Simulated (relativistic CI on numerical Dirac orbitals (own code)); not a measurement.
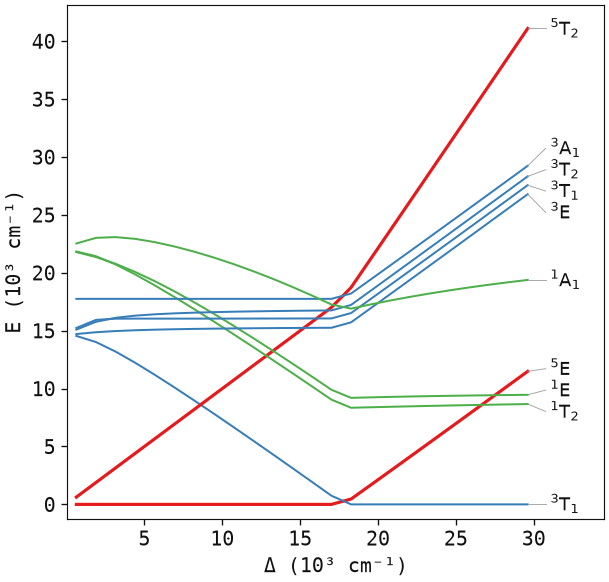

Energies of the terms of d⁴ in an octahedral field as Δ is swept, with B = 630 cm⁻¹, C = 3,020 cm⁻¹. Parametric ligand-field model of a d shell (Racah B and C, crystal field, no spin-orbit coupling), computed by exact diagonalisation. Parity subscripts are left off.

Question: What does the diagram show?

Answer: The ground state changes: ⁵E from Δ = 630 cm⁻¹, then ³T₁ from Δ = 18,270 cm⁻¹. This is a change of spin, from S = 2.0 to S = 1.0, between Δ = 17,010 cm⁻¹ and Δ = 18,270 cm⁻¹. At Δ = 13,230 cm⁻¹ the lowest spin-allowed transitions from ⁵E go to ⁵T₂ at 13,200 cm⁻¹ (756 nm).
